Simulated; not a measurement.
Run report: SnH4SCl2, molecular dynamics (part 1 of 5)

System: SnH4SCl2.
Method: RKS PBE0/def2-SVP.

It belongs to a series of runs on one base structure; here: dynamics from the highest image of the converged band. Figures and captions count atoms from 1; the log counts them from 0 in places.

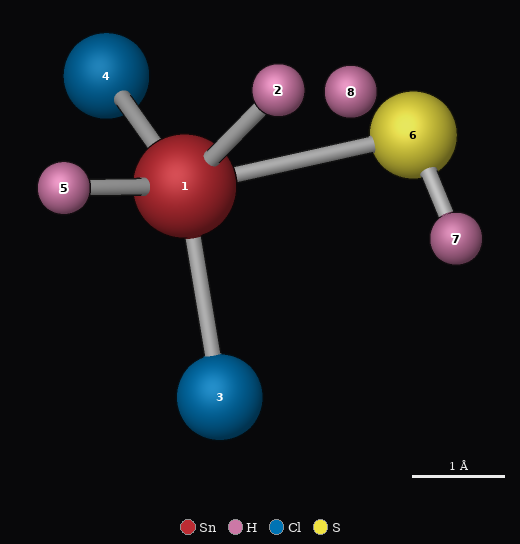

The starting structure (ball-and-stick view, seen on its broad side; atoms are numbered from 1 in the order of the input). Sticks mark near contacts. Bond lengths as drawn: Cl–Sn 2.35 to 2.36 Å, H–S 1.35 Å, H–Sn 1.72 to 2.00 Å and S–Sn 2.68 Å.

The input:
```yaml
crystal:
  periodic: [false, false, false]
  atoms:
    - { symbol: Sn, position_ang: [0.243638, 0.210253, -0.023598] }
    - { symbol: H, position_ang: [-0.11769, 0.108608, 1.941374] }
    - { symbol: Cl, position_ang: [2.385859, -0.291481, -0.885254] }
    - { symbol: Cl, position_ang: [-1.138869, 1.648922, -1.266756] }
    - { symbol: H, position_ang: [-0.539539, -1.309638, -0.195297] }
    - { symbol: S, position_ang: [1.228794, 2.285137, 1.35309] }
    - { symbol: H, position_ang: [2.401143, 1.642319, 1.565192] }
    - { symbol: H, position_ang: [0.375565, 1.011579, 2.027749] }
basis:
  gaussian: { orbitals: def2-SVP }
hamiltonian:
  xc: pbe0
md:
  timestep: 0.5
  n_steps: 151
  ensemble: nve
  temperature: 300.0
  initial_velocities: maxwell_boltzmann
  seed: 2381
```

Run on 2 threads of Arm Neoverse V1, 24 GiB of memory available, shared host.

Launch command:
```bash
dft run input.yaml --threads 2 --pin off --max-ram 3072MiB --backend cpu --events-out ev --progress --plain --runs-dir out
```

Output:
```
Engine: dft, aarch64-unknown-linux-gnu
Functional definition: PBE0
  parameter a = 0.25
  parameter kappa = 0.804
  parameter beta = 0.06672455060314922
  exchange = (1 - a)*pbe_x(kappa = kappa, mu = beta*pi^2/3) + a*exact_x
  correlation = pbe_c(beta = beta)
1100 factors; integrals over basis functions are off by at most 3.9e-4 eV
mean field evaluation 1: about -41753.1633 eV, gradient 2.0e1 eV
mean field evaluation 2: about -41752.4295 eV, gradient 2.6e1 eV
mean field evaluation 4: about -41754.2762 eV, gradient 8.8e-1 eV
mean field evaluation 8: about -41754.2798 eV, gradient 1.1e-2 eV
mean field -41754.27976492 eV, -1534.4414792935 hartree, gradient 4.4e-5 eV, S^2 0.000000; 0 other end points of the search recorded, 0 dependent functions left out
the calculation of the forces begins
reference -41754.27979288 eV, -1534.4414803209 hartree; 38, 38 occupied and 62, 62 virtual orbitals, 1100 factors
md step     0: t =     0.00 fs  T =   300.0 K  F+E_penalty+E_count = -41754.27976492 eV  E_kin = 0.232668 eV  conserved = -41754.04709692 eV  (24 SCF iters)
these checks for a lower state are left out or cut short: starts, cluster_reference, orbital_swaps, neighbouring_geometries, increment
1100 factors; integrals over basis functions are off by at most 3.8e-4 eV
mean field evaluation 16: about -41754.2771 eV, gradient 8.8e-4 eV
mean field -41754.27858985 eV, -1534.4414361103 hartree, gradient 1.4e-5 eV, S^2 0.000000; 0 other end points of the search recorded, 0 dependent functions left out
the calculation of the forces begins
reference -41754.27861779 eV, -1534.4414371373 hartree; 38, 38 occupied and 62, 62 virtual orbitals, 1100 factors
md step     1: t =     0.50 fs  T =   298.5 K  F+E_penalty+E_count = -41754.27858985 eV  E_kin = 0.231501 eV  conserved = -41754.04708858 eV  (30 SCF iters)
[... from here on the SCF iterations and repeated set-up lines of each step are left out, up to the last step ...]
md step     2: t =     1.00 fs  T =   294.7 K  F+E_penalty+E_count = -41754.27560302 eV  E_kin = 0.228537 eV  conserved = -41754.04706582 eV  (30 SCF iters)
md step     3: t =     1.50 fs  T =   289.0 K  F+E_penalty+E_count = -41754.27116713 eV  E_kin = 0.224133 eV  conserved = -41754.04703456 eV  (30 SCF iters)
md step     4: t =     2.00 fs  T =   282.1 K  F+E_penalty+E_count = -41754.26578114 eV  E_kin = 0.218780 eV  conserved = -41754.04700135 eV  (30 SCF iters)
md step     5: t =     2.50 fs  T =   274.6 K  F+E_penalty+E_count = -41754.25997690 eV  E_kin = 0.213005 eV  conserved = -41754.04697226 eV  (30 SCF iters)
md step     6: t =     3.00 fs  T =   267.3 K  F+E_penalty+E_count = -41754.25422202 eV  E_kin = 0.207270 eV  conserved = -41754.04695187 eV  (28 SCF iters)
md step     7: t =     3.50 fs  T =   260.3 K  F+E_penalty+E_count = -41754.24884526 eV  E_kin = 0.201902 eV  conserved = -41754.04694278 eV  (24 SCF iters)
md step     8: t =     4.00 fs  T =   254.1 K  F+E_penalty+E_count = -41754.24399423 eV  E_kin = 0.197049 eV  conserved = -41754.04694548 eV  (24 SCF iters)
md step     9: t =     4.50 fs  T =   248.4 K  F+E_penalty+E_count = -41754.23962940 eV  E_kin = 0.192671 eV  conserved = -41754.04695805 eV  (24 SCF iters)
md step    10: t =     5.00 fs  T =   243.2 K  F+E_penalty+E_count = -41754.23555512 eV  E_kin = 0.188579 eV  conserved = -41754.04697641 eV  (24 SCF iters)
md step    11: t =     5.50 fs  T =   237.9 K  F+E_penalty+E_count = -41754.23148345 eV  E_kin = 0.184488 eV  conserved = -41754.04699521 eV  (24 SCF iters)
md step    12: t =     6.00 fs  T =   232.2 K  F+E_penalty+E_count = -41754.22712022 eV  E_kin = 0.180112 eV  conserved = -41754.04700869 eV  (24 SCF iters)
md step    13: t =     6.50 fs  T =   226.0 K  F+E_penalty+E_count = -41754.22225731 eV  E_kin = 0.175246 eV  conserved = -41754.04701176 eV  (24 SCF iters)
md step    14: t =     7.00 fs  T =   219.0 K  F+E_penalty+E_count = -41754.21685032 eV  E_kin = 0.169848 eV  conserved = -41754.04700206 eV  (24 SCF iters)
md step    15: t =     7.50 fs  T =   211.6 K  F+E_penalty+E_count = -41754.21105639 eV  E_kin = 0.164076 eV  conserved = -41754.04698081 eV  (23 SCF iters)
md step    16: t =     8.00 fs  T =   204.1 K  F+E_penalty+E_count = -41754.20521433 eV  E_kin = 0.158262 eV  conserved = -41754.04695269 eV  (24 SCF iters)
md step    17: t =     8.50 fs  T =   197.1 K  F+E_penalty+E_count = -41754.19976557 eV  E_kin = 0.152840 eV  conserved = -41754.04692590 eV  (23 SCF iters)
md step    18: t =     9.00 fs  T =   191.1 K  F+E_penalty+E_count = -41754.19512980 eV  E_kin = 0.148221 eV  conserved = -41754.04690858 eV  (25 SCF iters)
md step    19: t =     9.50 fs  T =   186.5 K  F+E_penalty+E_count = -41754.19157771 eV  E_kin = 0.144671 eV  conserved = -41754.04690657 eV  (23 SCF iters)
md step    20: t =    10.00 fs  T =   183.4 K  F+E_penalty+E_count = -41754.18914338 eV  E_kin = 0.142223 eV  conserved = -41754.04692056 eV  (28 SCF iters)
md step    21: t =    10.50 fs  T =   181.4 K  F+E_penalty+E_count = -41754.18761291 eV  E_kin = 0.140667 eV  conserved = -41754.04694591 eV  (29 SCF iters)
md step    22: t =    11.00 fs  T =   180.0 K  F+E_penalty+E_count = -41754.18659531 eV  E_kin = 0.139621 eV  conserved = -41754.04697461 eV  (28 SCF iters)
md step    23: t =    11.50 fs  T =   178.8 K  F+E_penalty+E_count = -41754.18564960 eV  E_kin = 0.138652 eV  conserved = -41754.04699722 eV  (29 SCF iters)
md step    24: t =    12.00 fs  T =   177.2 K  F+E_penalty+E_count = -41754.18442775 eV  E_kin = 0.137421 eV  conserved = -41754.04700684 eV  (29 SCF iters)
md step    25: t =    12.50 fs  T =   175.1 K  F+E_penalty+E_count = -41754.18278509 eV  E_kin = 0.135785 eV  conserved = -41754.04700021 eV  (29 SCF iters)
md step    26: t =    13.00 fs  T =   172.6 K  F+E_penalty+E_count = -41754.18083277 eV  E_kin = 0.133854 eV  conserved = -41754.04697830 eV  (29 SCF iters)
md step    27: t =    13.50 fs  T =   170.2 K  F+E_penalty+E_count = -41754.17892525 eV  E_kin = 0.131980 eV  conserved = -41754.04694528 eV  (29 SCF iters)
md step    28: t =    14.00 fs  T =   168.5 K  F+E_penalty+E_count = -41754.17759647 eV  E_kin = 0.130689 eV  conserved = -41754.04690710 eV  (28 SCF iters)
md step    29: t =    14.50 fs  T =   168.4 K  F+E_penalty+E_count = -41754.17746742 eV  E_kin = 0.130597 eV  conserved = -41754.04687017 eV  (28 SCF iters)
md step    30: t =    15.00 fs  T =   170.6 K  F+E_penalty+E_count = -41754.17914753 eV  E_kin = 0.132308 eV  conserved = -41754.04683925 eV  (27 SCF iters)
md step    31: t =    15.50 fs  T =   175.8 K  F+E_penalty+E_count = -41754.18315236 eV  E_kin = 0.136334 eV  conserved = -41754.04681811 eV  (27 SCF iters)
md step    32: t =    16.00 fs  T =   184.4 K  F+E_penalty+E_count = -41754.18984578 eV  E_kin = 0.143037 eV  conserved = -41754.04680871 eV  (27 SCF iters)
md step    33: t =    16.50 fs  T =   196.8 K  F+E_penalty+E_count = -41754.19941383 eV  E_kin = 0.152603 eV  conserved = -41754.04681054 eV  (27 SCF iters)
md step    34: t =    17.00 fs  T =   212.8 K  F+E_penalty+E_count = -41754.21187283 eV  E_kin = 0.165051 eV  conserved = -41754.04682144 eV  (27 SCF iters)
md step    35: t =    17.50 fs  T =   232.4 K  F+E_penalty+E_count = -41754.22710599 eV  E_kin = 0.180268 eV  conserved = -41754.04683794 eV  (27 SCF iters)
md step    36: t =    18.00 fs  T =   255.4 K  F+E_penalty+E_count = -41754.24492193 eV  E_kin = 0.198066 eV  conserved = -41754.04685611 eV  (27 SCF iters)
md step    37: t =    18.50 fs  T =   281.4 K  F+E_penalty+E_count = -41754.26512250 eV  E_kin = 0.218250 eV  conserved = -41754.04687211 eV  (25 SCF iters)
md step    38: t =    19.00 fs  T =   310.3 K  F+E_penalty+E_count = -41754.28756533 eV  E_kin = 0.240682 eV  conserved = -41754.04688373 eV  (27 SCF iters)
md step    39: t =    19.50 fs  T =   342.1 K  F+E_penalty+E_count = -41754.31220144 eV  E_kin = 0.265311 eV  conserved = -41754.04689078 eV  (27 SCF iters)
md step    40: t =    20.00 fs  T =   376.7 K  F+E_penalty+E_count = -41754.33907547 eV  E_kin = 0.292179 eV  conserved = -41754.04689629 eV  (27 SCF iters)
md step    41: t =    20.50 fs  T =   414.4 K  F+E_penalty+E_count = -41754.36827928 eV  E_kin = 0.321374 eV  conserved = -41754.04690516 eV  (27 SCF iters)
md step    42: t =    21.00 fs  T =   455.1 K  F+E_penalty+E_count = -41754.39986942 eV  E_kin = 0.352946 eV  conserved = -41754.04692316 eV  (27 SCF iters)
md step    43: t =    21.50 fs  T =   498.8 K  F+E_penalty+E_count = -41754.43376753 eV  E_kin = 0.386812 eV  conserved = -41754.04695573 eV  (27 SCF iters)
md step    44: t =    22.00 fs  T =   545.0 K  F+E_penalty+E_count = -41754.46966822 eV  E_kin = 0.422662 eV  conserved = -41754.04700666 eV  (26 SCF iters)
md step    45: t =    22.50 fs  T =   593.0 K  F+E_penalty+E_count = -41754.50697457 eV  E_kin = 0.459897 eV  conserved = -41754.04707777 eV  (26 SCF iters)
md step    46: t =    23.00 fs  T =   641.6 K  F+E_penalty+E_count = -41754.54476806 eV  E_kin = 0.497600 eV  conserved = -41754.04716804 eV  (26 SCF iters)
md step    47: t =    23.50 fs  T =   689.2 K  F+E_penalty+E_count = -41754.58182165 eV  E_kin = 0.534547 eV  conserved = -41754.04727431 eV  (26 SCF iters)
md step    48: t =    24.00 fs  T =   734.0 K  F+E_penalty+E_count = -41754.61666523 eV  E_kin = 0.569278 eV  conserved = -41754.04738767 eV  (26 SCF iters)
md step    49: t =    24.50 fs  T =   773.9 K  F+E_penalty+E_count = -41754.64773529 eV  E_kin = 0.600243 eV  conserved = -41754.04749277 eV  (26 SCF iters)
md step    50: t =    25.00 fs  T =   807.2 K  F+E_penalty+E_count = -41754.67362443 eV  E_kin = 0.626057 eV  conserved = -41754.04756788 eV  (26 SCF iters)
md step    51: t =    25.50 fs  T =   832.7 K  F+E_penalty+E_count = -41754.69341445 eV  E_kin = 0.645824 eV  conserved = -41754.04759044 eV  (26 SCF iters)
md step    52: t =    26.00 fs  T =   850.3 K  F+E_penalty+E_count = -41754.70701034 eV  E_kin = 0.659464 eV  conserved = -41754.04754594 eV  (26 SCF iters)
md step    53: t =    26.50 fs  T =   861.2 K  F+E_penalty+E_count = -41754.71534404 eV  E_kin = 0.667907 eV  conserved = -41754.04743701 eV  (26 SCF iters)
md step    54: t =    27.00 fs  T =   867.8 K  F+E_penalty+E_count = -41754.72032350 eV  E_kin = 0.673038 eV  conserved = -41754.04728522 eV  (27 SCF iters)
md step    55: t =    27.50 fs  T =   873.4 K  F+E_penalty+E_count = -41754.72449110 eV  E_kin = 0.677364 eV  conserved = -41754.04712662 eV  (27 SCF iters)
md step    56: t =    28.00 fs  T =   881.2 K  F+E_penalty+E_count = -41754.73046335 eV  E_kin = 0.683462 eV  conserved = -41754.04700177 eV  (25 SCF iters)
md step    57: t =    28.50 fs  T =   894.0 K  F+E_penalty+E_count = -41754.74030776 eV  E_kin = 0.693365 eV  conserved = -41754.04694322 eV  (27 SCF iters)
md step    58: t =    29.00 fs  T =   913.0 K  F+E_penalty+E_count = -41754.75504208 eV  E_kin = 0.708077 eV  conserved = -41754.04696522 eV  (27 SCF iters)
md step    59: t =    29.50 fs  T =   937.8 K  F+E_penalty+E_count = -41754.77440950 eV  E_kin = 0.727350 eV  conserved = -41754.04705987 eV  (27 SCF iters)
md step    60: t =    30.00 fs  T =   966.8 K  F+E_penalty+E_count = -41754.79698786 eV  E_kin = 0.749786 eV  conserved = -41754.04720171 eV  (27 SCF iters)
md step    61: t =    30.50 fs  T =   997.0 K  F+E_penalty+E_count = -41754.82056953 eV  E_kin = 0.773212 eV  conserved = -41754.04735722 eV  (27 SCF iters)
md step    62: t =    31.00 fs  T =  1025.3 K  F+E_penalty+E_count = -41754.84266780 eV  E_kin = 0.795172 eV  conserved = -41754.04749547 eV  (27 SCF iters)
md step    63: t =    31.50 fs  T =  1048.8 K  F+E_penalty+E_count = -41754.86099728 eV  E_kin = 0.813403 eV  conserved = -41754.04759436 eV  (27 SCF iters)
md step    64: t =    32.00 fs  T =  1065.3 K  F+E_penalty+E_count = -41754.87382776 eV  E_kin = 0.826185 eV  conserved = -41754.04764298 eV  (27 SCF iters)
md step    65: t =    32.50 fs  T =  1073.5 K  F+E_penalty+E_count = -41754.88017115 eV  E_kin = 0.832530 eV  conserved = -41754.04764083 eV  (27 SCF iters)
md step    66: t =    33.00 fs  T =  1073.1 K  F+E_penalty+E_count = -41754.87980958 eV  E_kin = 0.832216 eV  conserved = -41754.04759402 eV  (27 SCF iters)
md step    67: t =    33.50 fs  T =  1064.6 K  F+E_penalty+E_count = -41754.87321189 eV  E_kin = 0.825699 eV  conserved = -41754.04751286 eV  (27 SCF iters)
md step    68: t =    34.00 fs  T =  1049.5 K  F+E_penalty+E_count = -41754.86139197 eV  E_kin = 0.813984 eV  conserved = -41754.04740841 eV  (27 SCF iters)
md step    69: t =    34.50 fs  T =  1029.5 K  F+E_penalty+E_count = -41754.84575566 eV  E_kin = 0.798467 eV  conserved = -41754.04728860 eV  (27 SCF iters)
md step    70: t =    35.00 fs  T =  1006.8 K  F+E_penalty+E_count = -41754.82796439 eV  E_kin = 0.780801 eV  conserved = -41754.04716321 eV  (27 SCF iters)
md step    71: t =    35.50 fs  T =   983.5 K  F+E_penalty+E_count = -41754.80979197 eV  E_kin = 0.762749 eV  conserved = -41754.04704248 eV  (27 SCF iters)
md step    72: t =    36.00 fs  T =   961.9 K  F+E_penalty+E_count = -41754.79296734 eV  E_kin = 0.746029 eV  conserved = -41754.04693827 eV  (27 SCF iters)
md step    73: t =    36.50 fs  T =   944.0 K  F+E_penalty+E_count = -41754.77899765 eV  E_kin = 0.732136 eV  conserved = -41754.04686193 eV  (30 SCF iters)
md step    74: t =    37.00 fs  T =   931.2 K  F+E_penalty+E_count = -41754.76900157 eV  E_kin = 0.722181 eV  conserved = -41754.04682047 eV  (30 SCF iters)
md step    75: t =    37.50 fs  T =   924.2 K  F+E_penalty+E_count = -41754.76360318 eV  E_kin = 0.716789 eV  conserved = -41754.04681413 eV  (27 SCF iters)
md step    76: t =    38.00 fs  T =   923.3 K  F+E_penalty+E_count = -41754.76292424 eV  E_kin = 0.716088 eV  conserved = -41754.04683635 eV  (31 SCF iters)
md step    77: t =    38.50 fs  T =   928.1 K  F+E_penalty+E_count = -41754.76667406 eV  E_kin = 0.719798 eV  conserved = -41754.04687563 eV  (27 SCF iters)
md step    78: t =    39.00 fs  T =   937.9 K  F+E_penalty+E_count = -41754.77429966 eV  E_kin = 0.727375 eV  conserved = -41754.04692491 eV  (23 SCF iters)
md step    79: t =    39.50 fs  T =   951.7 K  F+E_penalty+E_count = -41754.78511451 eV  E_kin = 0.738137 eV  conserved = -41754.04697758 eV  (23 SCF iters)
md step    80: t =    40.00 fs  T =   968.8 K  F+E_penalty+E_count = -41754.79838129 eV  E_kin = 0.751348 eV  conserved = -41754.04703310 eV  (24 SCF iters)
md step    81: t =    40.50 fs  T =   988.0 K  F+E_penalty+E_count = -41754.81331937 eV  E_kin = 0.766225 eV  conserved = -41754.04709414 eV  (25 SCF iters)
md step    82: t =    41.00 fs  T =  1008.2 K  F+E_penalty+E_count = -41754.82907117 eV  E_kin = 0.781908 eV  conserved = -41754.04716294 eV  (24 SCF iters)
md step    83: t =    41.50 fs  T =  1028.2 K  F+E_penalty+E_count = -41754.84467663 eV  E_kin = 0.797439 eV  conserved = -41754.04723732 eV  (28 SCF iters)
md step    84: t =    42.00 fs  T =  1046.7 K  F+E_penalty+E_count = -41754.85910868 eV  E_kin = 0.811800 eV  conserved = -41754.04730909 eV  (28 SCF iters)
md step    85: t =    42.50 fs  T =  1062.5 K  F+E_penalty+E_count = -41754.87139880 eV  E_kin = 0.824035 eV  conserved = -41754.04736373 eV  (29 SCF iters)
md step    86: t =    43.00 fs  T =  1074.7 K  F+E_penalty+E_count = -41754.88085316 eV  E_kin = 0.833469 eV  conserved = -41754.04738437 eV  (28 SCF iters)
md step    87: t =    43.50 fs  T =  1083.0 K  F+E_penalty+E_count = -41754.88731106 eV  E_kin = 0.839956 eV  conserved = -41754.04735522 eV  (28 SCF iters)
md step    88: t =    44.00 fs  T =  1088.4 K  F+E_penalty+E_count = -41754.89136932 eV  E_kin = 0.844100 eV  conserved = -41754.04726955 eV  (28 SCF iters)
md step    89: t =    44.50 fs  T =  1092.5 K  F+E_penalty+E_count = -41754.89446376 eV  E_kin = 0.847327 eV  conserved = -41754.04713649 eV  (28 SCF iters)
md step    90: t =    45.00 fs  T =  1098.2 K  F+E_penalty+E_count = -41754.89871691 eV  E_kin = 0.851734 eV  conserved = -41754.04698287 eV  (25 SCF iters)
md step    91: t =    45.50 fs  T =  1108.5 K  F+E_penalty+E_count = -41754.90652595 eV  E_kin = 0.859679 eV  conserved = -41754.04684680 eV  (23 SCF iters)
md step    92: t =    46.00 fs  T =  1125.9 K  F+E_penalty+E_count = -41754.91997737 eV  E_kin = 0.873210 eV  conserved = -41754.04676774 eV  (23 SCF iters)
md step    93: t =    46.50 fs  T =  1152.1 K  F+E_penalty+E_count = -41754.94026360 eV  E_kin = 0.893493 eV  conserved = -41754.04677016 eV  (23 SCF iters)
md step    94: t =    47.00 fs  T =  1186.8 K  F+E_penalty+E_count = -41754.96732183 eV  E_kin = 0.920467 eV  conserved = -41754.04685451 eV  (23 SCF iters)
md step    95: t =    47.50 fs  T =  1228.6 K  F+E_penalty+E_count = -41754.99982920 eV  E_kin = 0.952831 eV  conserved = -41754.04699816 eV  (23 SCF iters)
md step    96: t =    48.00 fs  T =  1274.4 K  F+E_penalty+E_count = -41755.03553720 eV  E_kin = 0.988371 eV  conserved = -41754.04716627 eV  (23 SCF iters)
md step    97: t =    48.50 fs  T =  1320.9 K  F+E_penalty+E_count = -41755.07178807 eV  E_kin = 1.024461 eV  conserved = -41754.04732673 eV  (27 SCF iters)
md step    98: t =    49.00 fs  T =  1364.9 K  F+E_penalty+E_count = -41755.10600999 eV  E_kin = 1.058553 eV  conserved = -41754.04745718 eV  (23 SCF iters)
md step    99: t =    49.50 fs  T =  1403.5 K  F+E_penalty+E_count = -41755.13606789 eV  E_kin = 1.088521 eV  conserved = -41754.04754666 eV  (28 SCF iters)
md step   100: t =    50.00 fs  T =  1434.9 K  F+E_penalty+E_count = -41755.16044914 eV  E_kin = 1.112858 eV  conserved = -41754.04759146 eV  (28 SCF iters)
```

The PBE0/def2-SVP dynamics run behind this (8 atoms in its input) took 8.1 min (wall time) on 2 threads of Arm Neoverse V1. The machine was shared with other jobs. The program was a development build.
